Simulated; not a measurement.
# Hg3WO4: one candidate of a structure search, part 2 of 2

Where does this trial cell of Hg3WO4 go when cell and atoms are let free?

DFT PBE, scalar-relativistic, plane waves, PAW.

### Step 4. Full relaxation

The end of the coarse run is made exact in the group found at a tolerance of 0.06 Å and reduced to its primitive cell.

The input, input.yaml:

```yaml
crystal:
  lattice:
    - [-2.9725615078, 2.9725615078, 2.9725615078]
    - [2.9725615078, -2.9725615078, 2.9725615078]
    - [2.9725615078, 2.9725615078, -2.9725615078]
  atoms:
    - { symbol: Hg, position: [0.5, 0.5, 0.0] }
    - { symbol: Hg, position: [0.5, 0.0, 0.5] }
    - { symbol: Hg, position: [0.0, 0.5, 0.5] }
    - { symbol: W, position: [0.0, 0.0, 0.0], spin: 1.79 }
    - { symbol: O, position: [0.5, 0.5, 0.5] }
    - { symbol: O, position: [0.0, 0.0, 0.5] }
    - { symbol: O, position: [0.0, 0.5, 0.0] }
    - { symbol: O, position: [0.5, 0.0, 0.0] }
basis:
  ecutwfc: 420
kpoints:
  mp_grid: { grid: [10, 10, 10] }
hamiltonian:
  xc: pbe
scf:
  occupations: { method: gaussian, width: 0.1 }
output:
  forces: true
  stress: true
  eigenvalues: true
  populations: true
  write_density: true
  write_potential: true
  elf: true
  volumetric_format: npy
magnetization:
  spin_polarized: true
relax:
  adjacent_minimum: "off"
  f_tol: 0.01
  max_steps: 80
  cell: { stress_tol: 0.05 }
```

On the command line:

```
$ dft run input.yaml --threads 1 --pin off --max-ram 2048MiB --backend cpu --events-out ev --progress --plain --runs-dir out
```

Log:

```text
Warning: RAYON_NUM_THREADS=1 ignored (pool sized by the plan → 1); use --threads N
Engine: dft, aarch64-unknown-linux-gnu
Pseudopotentials: kind: paw
Pseudopotential: Hg, paw, valence charge 20, recommended cutoff 420 eV (normal), Hg.paw
Pseudopotential: W, paw, valence charge 14, recommended cutoff 420 eV (normal), W.paw
Pseudopotential: O, paw, valence charge 6, recommended cutoff 420 eV (normal), O.paw
Functional definition: PBE
  parameter kappa = 0.804
  parameter beta = 0.06672455060314922
  exchange = pbe_x(kappa = kappa, mu = beta*pi^2/3)
  correlation = pbe_c(beta = beta)
Crystal: 8 atoms, lattice volume = 105.064 Å³
Basis set: ecut = 420 eV, 2093 PW (Γ), exchange–correlation on 72×72×72 points (8 copies of the dense FFT grid, shifted against one another)
Bands: 60, of which v1, the nominal top of the filled ones, is band 49 counted from 1 (48 counted from 0)
Symmetry: 48 space group operations
Space group: Im-3m (ITA 229), of the structure as read, at distance tolerance 4.7e-5 Å
Magnetic group: BNS 229.140 (UNI 1642), of the structure as read, at distance tolerance 4.7e-5 Å
k-points: 47 of 1000
Non-local potential: Hg, projectors of the file, l = 0: 3, l = 1: 2, l = 2: 2, l = 3: 1
Non-local potential: W, projectors of the file, l = 0: 3, l = 1: 2, l = 2: 2, l = 3: 1
Non-local potential: O, projectors of the file, l = 0: 2, l = 1: 2, l = 2: 1
PAW form: soft (Blöchl's): semilocal exchange-correlation on the pseudo side does not see the compensation charge
PAW one-centre angular grid: Hg, 590 points (default); XC on 64 Gauss nodes
PAW one-centre angular grid: W, 590 points (default); XC on 64 Gauss nodes
PAW one-centre angular grid: O, 110 points (default); XC on 64 Gauss nodes
Initial density: superposition of atomic densities (chi_scale 0.1, normalization cell, long waves kept (reshape's long-wave potential 0.02 eV rms))
Starting moments: Σ|m| = 1.79 μB on 1 of 8 sites
Initial wavefunctions: pseudopotential atomic-orbital guess
Functional: x = pbe(κ = 0.804, μ = 0.2195149727645171), c = pbe(β = 0.06672455060314922)
SCF iter   1: F=—  HF=-54083.923961 eV  |F-HF|=—  |Δ(HF+E_count)|=         —  Δρ=4.15e-2 (↑4.15e-2 ↓3.70e-2)  dr2=6.99e0  dr2_m=4.23e-2  M=1.495 μB ∫|m|=1.734 μB  β_m=0.30  ethr=3.10e-3  ⟨swp⟩=6.5  Hψ=18665  notcnv=0  defer=4
Mixer restart at iter 1: flushing history
preconditioner: auto → Kerker (q_TF=auto, 2.697 Å⁻¹)  [metal: Δε(μ)=0.002 eV  Ē_g=10.908 eV  σ=0.100 eV  W_gap=0.01  n_scr=42 (ndim 8)  ℏωp=29.4 eV  f_vac=0.000  D(μ)=4.32/eV (n_scr^D=42)]
spin=Collinear: Kerker preconditioning applied to the charge; magnetization (m = ρ↑ − ρ↓) channel mixes plain (no charge-response kernel on spin).
SCF iter   2: F=—  HF=-54082.897967 eV  |F-HF|=—  |Δ(HF+E_count)|=    1.03e0  Δρ=2.63e-2 (↑2.63e-2 ↓2.21e-2)  dr2=3.21e0  dr2_m=2.41e-2  M=1.523 μB ∫|m|=1.737 μB  β_m=0.52  ethr=3.10e-3  ⟨swp⟩=2.2  Hψ=7516  notcnv=0  defer=400
SCF iter   3: F=—  HF=-54082.211696 eV  |F-HF|=—  |Δ(HF+E_count)|=   6.86e-1  Δρ=7.85e-3 (↑7.85e-3 ↓7.29e-3)  dr2=2.13e-1  dr2_m=1.20e-3  M=1.526 μB ∫|m|=1.734 μB  β_m=0.59  ethr=3.10e-3  ⟨swp⟩=2.3  Hψ=8938  notcnv=0  defer=396
SCF iter   4: F=—  HF=-54082.255289 eV  |F-HF|=—  |Δ(HF+E_count)|=         —  Δρ=5.10e-3 (↑5.10e-3 ↓3.32e-3)  dr2=3.48e-2  dr2_m=6.77e-3  M=1.701 μB ∫|m|=1.904 μB  β_m=0.59  ethr=2.17e-4  ⟨swp⟩=2.1  Hψ=7192  notcnv=0  defer=397
Mixer restart at iter 4: flushing history
SCF iter   5: F=—  HF=-54082.320033 eV  |F-HF|=—  |Δ(HF+E_count)|=   6.47e-2  Δρ=5.31e-3 (↑5.31e-3 ↓2.41e-3)  dr2=2.89e-2  dr2_m=1.13e-2  M=1.866 μB ∫|m|=2.076 μB  β_m=0.79  ethr=3.55e-5  ⟨swp⟩=2.0  Hψ=8358  notcnv=0  defer=398
SCF iter   6: F=—  HF=-54082.345209 eV  |F-HF|=—  |Δ(HF+E_count)|=   2.52e-2  Δρ=4.27e-3 (↑4.27e-3 ↓2.15e-3)  dr2=1.61e-2  dr2_m=8.69e-3  M=2.028 μB ∫|m|=2.251 μB  β_m=0.73  ethr=2.95e-5  ⟨swp⟩=2.0  Hψ=9129  notcnv=0  defer=398
SCF iter   7: F=—  HF=-54082.344096 eV  |F-HF|=—  |Δ(HF+E_count)|=   1.11e-3  Δρ=9.88e-4 (↑9.88e-4 ↓9.19e-4)  dr2=5.03e-4  dr2_m=6.63e-4  M=2.131 μB ∫|m|=2.382 μB  β_m=0.95  ethr=1.64e-5  ⟨swp⟩=2.0  Hψ=8662  notcnv=0  defer=396
SCF iter   8: F=—  HF=-54082.345068 eV  |F-HF|=—  |Δ(HF+E_count)|=   9.72e-4  Δρ=3.77e-4 (↑2.59e-4 ↓3.77e-4)  dr2=5.68e-4  dr2_m=9.16e-6  M=2.187 μB ∫|m|=2.450 μB  β_m=0.93  ethr=5.13e-7  ⟨swp⟩=2.1  Hψ=9872  notcnv=0  defer=394
SCF iter   9: F=—  HF=-54082.344992 eV  |F-HF|=—  |Δ(HF+E_count)|=   7.62e-5  Δρ=2.24e-4 (↑2.24e-4 ↓1.29e-4)  dr2=1.08e-4  dr2_m=6.27e-6  M=2.195 μB ∫|m|=2.459 μB  β_m=0.83  ethr=5.13e-7  ⟨swp⟩=2.0  Hψ=8595  notcnv=0  defer=394
SCF iter  10: F=—  HF=-54082.345010 eV  |F-HF|=—  |Δ(HF+E_count)|=   1.80e-5  Δρ=1.14e-4 (↑1.14e-4 ↓5.76e-5)  dr2=2.69e-5  dr2_m=2.12e-6  M=2.198 μB ∫|m|=2.464 μB  β_m=0.91  ethr=1.11e-7  ⟨swp⟩=1.9  Hψ=6307  notcnv=0  defer=394
SCF iter  11: F=—  HF=-54082.345011 eV  |F-HF|=—  |Δ(HF+E_count)|=   1.87e-6  Δρ=2.24e-5 (↑2.24e-5 ↓1.08e-5)  dr2=1.15e-6  dr2_m=5.90e-8  M=2.200 μB ∫|m|=2.466 μB  β_m=0.96  ethr=2.75e-8  ⟨swp⟩=2.0  Hψ=8097  notcnv=0  defer=394
SCF iter  12: F=—  HF=-54082.345012 eV  |F-HF|=—  |Δ(HF+E_count)|=   2.85e-8  Δρ=4.18e-6 (↑4.18e-6 ↓1.88e-6)  dr2=3.11e-8  dr2_m=6.58e-9  M=2.200 μB ∫|m|=2.467 μB  β_m=0.98  ethr=1.18e-9  ⟨swp⟩=2.1  Hψ=8709  notcnv=0  defer=394
SCF iter  13: F=-54082.345012 eV  HF=-54082.345012 eV  |F-HF|=2.53e-9  |Δ(HF+E_count)|=   4.15e-9  Δρ=7.02e-7 (↑3.53e-7 ↓7.02e-7)  dr2=3.02e-9  dr2_m=4.73e-11  M=2.200 μB ∫|m|=2.467 μB  ethr=3.17e-11  ⟨swp⟩=11.0  Hψ=33851  notcnv=0
SCF 1 converged in 13 iterations: F = -54082.345012 eV  dr2 = 3.02e-9
relax step   1: F+E_penalty+E_count = -54082.34501150 eV  Δ(F+E_penalty+E_count) = +0.000e0 eV  max|allowed force component| = 3.853e-29 eV/Å  Δτ_max = 0.0000 Å  P = -0.264 GPa  Ω = 105.064 Å³  (13 SCF iters, dr2 threshold 1.00e-7 eV, accepted)
[... 16 lines left out ...]
relax step   2: F+E_penalty+E_count = -54082.34617789 eV  Δ(F+E_penalty+E_count) = -1.166e-3 eV  max|allowed force component| = 1.901e-28 eV/Å  Δτ_max = 0.0000 Å  P = +0.266 GPa  Ω = 104.685 Å³  energy of the carried Pulay correction = +1.166e-3 eV  (8 SCF iters, dr2 threshold 1.74e-7 eV, rejected (line search))
[... 15 lines left out ...]
relax step   3: F+E_penalty+E_count = -54082.34574970 eV  Δ(F+E_penalty+E_count) = -7.382e-4 eV  max|allowed force component| = 4.195e-29 eV/Å  Δτ_max = 0.0000 Å  P = -0.001 GPa  Ω = 104.875 Å³  energy of the carried Pulay correction = +5.819e-4 eV  (10 SCF iters, accepted)
[... 10 lines left out ...]
relax step   4: F+E_penalty+E_count = -54082.34507776 eV  Δ(F+E_penalty+E_count) = +6.719e-4 eV  max|allowed force component| = 4.141e-29 eV/Å  Δτ_max = 0.0000 Å  P = -0.011 GPa  Ω = 104.875 Å³  stress off target by 1.07e-2 GPa  SCF on the basis re-selected at this cell (its energy is not comparable with the rows above)  (5 SCF iters)
basis re-selected at this cell: Δ(F+E_penalty+E_count) = +6.719e-4 eV, ΔP = -0.010 GPa vs the last step (what re-selecting the basis moved, of the pressure what is left beyond the Pulay correction that the steps carried, after the strain that the cell walked since its last selection, with what the two solves' SCF thresholds leave and, on support functions, any second-order correction that the steps lacked; it is no measure of the basis error at this ecutwfc). This SCF's stress stands 1.07e-2 GPa from its target on what of the cell is left free (relax.cell.stress_tol is 5.00e-2 GPa) and its largest allowed force component is 4.14e-29 eV/Å (relax.f_tol is 1.00e-2 eV/Å): within both
SCF converged after 5 iterations
Magnetization: 2.1900 μB (50.0950 up, 47.9050 down)
Absolute magnetization: 2.4732 μB (∫|ρ↑−ρ↓|, with the PAW one-centre terms)
Spin contamination: 0.0759 ħ² per cell (⟨S²⟩ above its minimum at these occupations)
Per-site moments (μB) at R_I (Å): [(0.007342537182882326, 1.0612673623634998), (0.007342537182882433, 1.0612673623634998), (0.0073425371828823175, 1.0612673623634998), (1.4983766783631935, 1.0612673623634998), (0.031336299466383645, 1.0612673623634998), (0.03133629946638364, 1.0612673623634998), (0.031336299466383576, 1.0612673623634998), (0.03133629946638286, 1.0612673623634998)]
Free energy (F): -54082.345078 eV
Harris-Foulkes:  -54082.345078 eV  (|F-HF|=2.91e-11)
Internal energy: -54082.327070 eV  (E = F + TS)
E sigma→0 (E₀):  -54082.336074 eV
Entropy (-TS):   -0.018008 eV (-2.251 meV/atom)
Fermi energy:    15.917116 eV
--- Per-component energies (eV) ---
  E_band       = -1094.386377
  E_kinetic    = 2943.824216
  E_local      = -8477.097359  (includes V_loc(G=0)·N_el)
  E_nonlocal   = 419.244176
  E_hartree    = 3499.213981
  E_xc         = -1216.122810
  E_vxc        = -1393.154533  (∫ρ·V_xc dr)
  E_paw        = -39024.794800  (= ΣΔE_a)
  E_vpaw       = -1585.642586  (= ΣTr[D̂ρ^β])
  E_aug_tail   = 0.011851  (compensation charges beyond the density's cutoff)
  E_ewald      = -12226.606326
  E_smearing   = -0.018008  (= −TS)
  E_closure    = -0.000000  (closes the sum)
  Σ components = -54082.345078   (vs F -54082.345078, Δ=0.00e0)
--- Forces (eV/Å), atoms counted from 1 ---
  atom   1  Hg     0.00000000    -0.00000000    -0.00000000
  atom   2  Hg     0.00000000    -0.00000000    -0.00000000
  atom   3  Hg     0.00000000    -0.00000000     0.00000000
  atom   4  W     -0.00000000     0.00000000     0.00000000
  atom   5  O      0.00000000     0.00000000     0.00000000
  atom   6  O      0.00000000     0.00000000    -0.00000000
  atom   7  O      0.00000000    -0.00000000    -0.00000000
  atom   8  O      0.00000000    -0.00000000    -0.00000000
  max |Σ_I F_I| component: 1.36e-28 eV/Å
--- Stress (GPa, compression-positive) ---
       -0.010747      -0.000000       0.000000
        0.000000      -0.010747      -0.000000
       -0.000000       0.000000      -0.010747
  P = ⅓ Tr σ = -0.0107 GPa (-0.107 kbar)
--- Band table (eV; the first three rows and the last of 94) ---
  k-point 0 ↑: bands = ["-98.6752", "-98.6728", "-98.6728", "-59.7104", "-47.2055", "-47.2055", "-47.2055", "-47.1847", "-47.1847", "-47.1847", "-47.1298", "-47.1298", "-47.1298", "-23.9953", "-23.9953", "-23.9953", "-2.9344", "-1.9518", "-1.9518", "-1.9518", "7.9970", "7.9970", "8.3399", "9.0143", "9.0143", "9.2983", "9.2983", "9.2983", "9.4754", "9.4754", "9.4754", "9.9121", "9.9121", "9.9121", "10.7492", "10.7492", "10.7492", "10.7692", "10.8095", "10.8095", "10.8095", "11.6733", "13.1545", "13.1545", "13.1545", "13.6063", "13.8170", "13.8170", "14.0385", "14.0385", "15.4652", "15.4652", "15.4652", "18.3330", "18.3330", "19.0612", "23.0208", "23.0208", "23.0208", "23.3633"]
[... 3 lines left out ...]
--- Relaxed structure (3 steps of the walk, 2 accepted, 1 SCFs on fresh bases) ---
  F+E_penalty+E_count = -54082.34507776 eV   max|allowed force component| = 4.141e-29 eV/Å   (the final SCF, on the basis selected at the relaxed cell)
  cell:  # Å, volume = 104.8747 Å³
    - [-2.9707781689344515, 2.9707781689344515, 2.9707781689344515]
    - [2.9707781689344515, -2.9707781689344515, 2.9707781689344515]
    - [2.9707781689344515, 2.9707781689344515, -2.9707781689344515]
  atoms:
    - { symbol: Hg, position: [0.5, 0.5, 1.0209949799368232e-35] }
    - { symbol: Hg, position: [0.5, 1.106077894924752e-35, 0.5] }
    - { symbol: Hg, position: [1.1911608099027254e-35, 0.5, 0.5] }
    - { symbol: W, position: [1.645795557977707e-47, -2.8484923118844926e-46, -2.710767229060717e-46] }
    - { symbol: O, position: [0.5, 0.5, 0.5] }
    - { symbol: O, position: [0.0, 0.0, 0.5] }
    - { symbol: O, position: [0.0, 0.5, 0.0] }
    - { symbol: O, position: [0.5, 0.0, 0.0] }
--- Löwdin populations: 8 sites ---
  site symbol       q [e]    m [muB]
     0     Hg     18.8578    -0.0132
     1     Hg     18.8578    -0.0132
     2     Hg     18.8578    -0.0132
     3      W     13.1783     2.0867
     4      O      6.8975     0.0290
     5      O      6.8975     0.0290
     6      O      6.8975     0.0290
     7      O      6.8975     0.0290
  spilling = 0.006718 (of n_electrons = 98.000000)
```

Run time: 3.3 min. Hardware: 1 thread of Arm Neoverse V1, shared host; peak memory 0.69 GiB.

The steps of the relaxation:

```csv
step,E - E(step 1) (eV/cell),largest force component (eV/Å),pressure (GPa),volume (Å³)
1,0.0000,0.0000,-0.26,105.06
2,-0.0012,0.0000,0.27,104.69
3,-0.0007,0.0000,0.00,104.87
4,-0.0001,0.0000,-0.01,104.87
```

Step 1 is the start. Step 4 repeats the geometry before it on a plane-wave basis chosen anew for that cell, so its energy need not be comparable with the rows above. Step 2 was tried and not accepted.

Lengths and angles in the start's conventional setting:

|  | before | after | change |
| --- | --- | --- | --- |
| a (Å) | 5.945 | 5.942 | -0.1 % |
| b (Å) | 5.945 | 5.942 | -0.1 % |
| c (Å) | 5.945 | 5.942 | -0.1 % |
| volume (Å³/atom) | 13.13 | 13.11 | -0.2 % |
| shortest distance (Å) | 2.574 | 2.573 | -0.1 % |
| space group (0.01 Å) | Im-3m | Im-3m | same |

Forces and stress were held to the start's 48 operations: a distortion of lower symmetry was not tested.

Site by site:

```tsv
atom	moment in the atom's sphere (μB)	Löwdin electrons
Hg1	0.01	18.86
Hg2	0.01	18.86
Hg3	0.01	18.86
W4	1.50	13.18
O5	0.03	6.90
O6	0.03	6.90
O7	0.03	6.90
O8	0.03	6.90
```

The Löwdin counts miss 0.66 of the 98 electrons, which the atomic orbitals do not span, so they are no charges.

Axes a, b and c in the maps are those of this run's conventional cell (a, b, c = 5.942, 5.942, 5.942 Å).

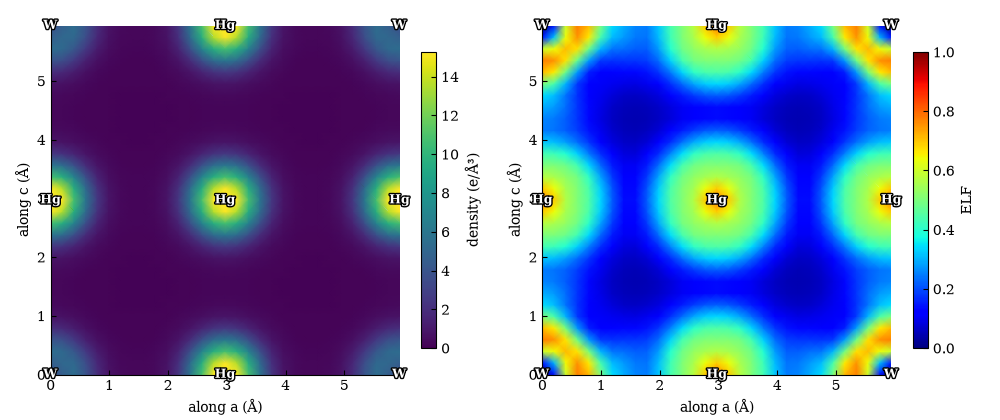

Density (left) and ELF (right) in a lattice plane of the grid's cell (edges 5.94 and 5.94 Å, at 0.000 of the third edge), which holds Hg and W. Only atoms in the plane are labelled; the density scale stops at 15.27 e/Å³. Both are smooth fields of the valence electrons: close to the nuclei they are not physical.

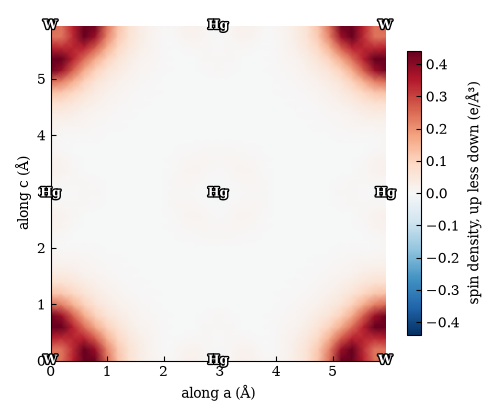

Spin density in a lattice plane of the grid's cell (edges 5.94 and 5.94 Å, at 0.000 of the third edge), which holds Hg and W.

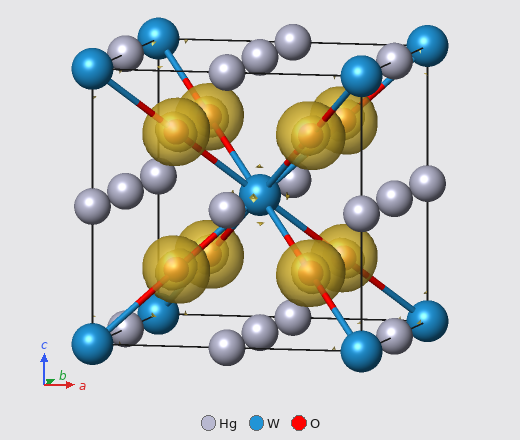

Surface of ELF = 0.77, drawn in one cell.

Outside the cores ELF peaks at 0.83 in the shell around O, 0.6 Å from O.

### Step 5. Variant: ecutwfc 800 eV, mp_grid.grid [7, 7, 7], occupations.method fermi_dirac, occupations.width 0.005

The input, input.yaml:

```yaml
crystal:
  lattice:
    - [-2.9707781689, 2.9707781689, 2.9707781689]
    - [2.9707781689, -2.9707781689, 2.9707781689]
    - [2.9707781689, 2.9707781689, -2.9707781689]
  atoms:
    - { symbol: Hg, position: [0.5, 0.5, 0.0] }
    - { symbol: Hg, position: [0.5, 0.0, 0.5] }
    - { symbol: Hg, position: [0.0, 0.5, 0.5] }
    - { symbol: W, position: [0.0, 0.0, 0.0], spin: 1.79 }
    - { symbol: O, position: [0.5, 0.5, 0.5] }
    - { symbol: O, position: [0.0, 0.0, 0.5] }
    - { symbol: O, position: [0.0, 0.5, 0.0] }
    - { symbol: O, position: [0.5, 0.0, 0.0] }
basis:
  ecutwfc: "800 eV"
kpoints:
  mp_grid: { grid: [7, 7, 7] }
hamiltonian:
  xc: pbe
scf:
  occupations: { method: fermi_dirac, width: 0.005 }
output:
  forces: true
  eigenvalues: true
  stress: true
magnetization:
  spin_polarized: true
```

On the command line:

```
$ dft run input.yaml --threads 1 --pin off --max-ram 2048MiB --backend cpu --events-out ev --progress --plain --runs-dir out
```

Log, shortened:

```text
Warning: RAYON_NUM_THREADS=1 ignored (pool sized by the plan → 1); use --threads N
[...]
[... 5 set-up lines as earlier in the session ...]
[...]
Crystal: 8 atoms, lattice volume = 104.875 Å³
Basis set: ecut = 800 eV, 5425 PW (Γ), exchange–correlation on 96×96×96 points (8 copies of the dense FFT grid, shifted against one another)
Bands: 60, of which v1, the nominal top of the filled ones, is band 49 counted from 1 (48 counted from 0)
[... 2 set-up lines as earlier in the session ...]
[...]
Spin contamination: 0.0048 ħ² per cell (⟨S²⟩ above its minimum at these occupations)
[...]
Free energy (F): -54082.364810 eV
[...]
E sigma→0 (E₀):  -54082.364714 eV
Entropy (-TS):   -0.000194 eV (-0.024 meV/atom)
Fermi energy:    15.847037 eV
[...]
--- Forces (eV/Å), atoms counted from 1 ---
  atom   1  Hg     0.00000000    -0.00000000    -0.00000000
  atom   2  Hg     0.00000000    -0.00000000     0.00000000
  atom   3  Hg     0.00000000    -0.00000000     0.00000000
  atom   4  W     -0.00000000     0.00000000     0.00000000
  atom   5  O      0.00000000     0.00000000    -0.00000000
  atom   6  O      0.00000000     0.00000000    -0.00000000
  atom   7  O      0.00000000    -0.00000000     0.00000000
  atom   8  O      0.00000000    -0.00000000    -0.00000000
[...]
--- Stress (GPa, compression-positive) ---
       -2.064891      -0.000000       0.000000
       -0.000000      -2.064891       0.000000
       -0.000000      -0.000000      -2.064891
  P = ⅓ Tr σ = -2.0649 GPa (-20.649 kbar)
--- Band table (eV; the first three rows and the last of 40) ---
[...]
```

It took 2.5 min on 1 thread of Arm Neoverse V1, shared host; peak memory 1.6 GiB.

```tsv
run	ending	energy change	pressure (GPa)	gap (eV)	abs. moment (μB)	force (eV/Å)	cycles	time
step 4	converged	0	0.0	0.00	2.47	0.00	-	3.3 min
variant	converged	-3.6 meV/atom (σ→0)	-2.1	0.00	0.61	0.00	12	2.5 min
```

Changing the cutoff, k-point mesh and smearing moves the energy by -3.6 meV/atom (σ→0 values), and the pressure goes from 0.0 to -2.1 GPa and the absolute moment goes from 2.47 to 0.61 μB. More than one kind of setting changed, and this run alone doesn't tell their shares apart. These settings are too coarse to quote as the system's properties.

### Step 6. What came out

This closing draws on all 2 parts. Changes of volume or cell count from the first structure of part 1.

| quantity | value |
| --- | --- |
| symmetry at the end (tolerance 0.05 Å) | space group Im-3m (No. 229) |
| conventional cell | a = 5.942 Å, b = 5.942 Å, c = 5.942 Å, α = 90.00°, β = 90.00°, γ = 90.00° |
| volume | 13.11 Å³/atom |
| energy over the elements (uncorrected; H, N, O, F and Cl as molecules) | +0.34 eV/atom |
| gap on the mesh | none (metal) |
| total moment | 2.19 μB/cell |

The space group Im-3m (No. 229) is kept, and the volume per atom shrinks by 4.9 % from the first guess. With a positive formation energy it can't be a ground state. No finished test with a distortion of lower symmetry is shown, so the end may be a saddle point. Spin-orbit coupling is left out for Hg, W. Other magnetic orders were not searched.
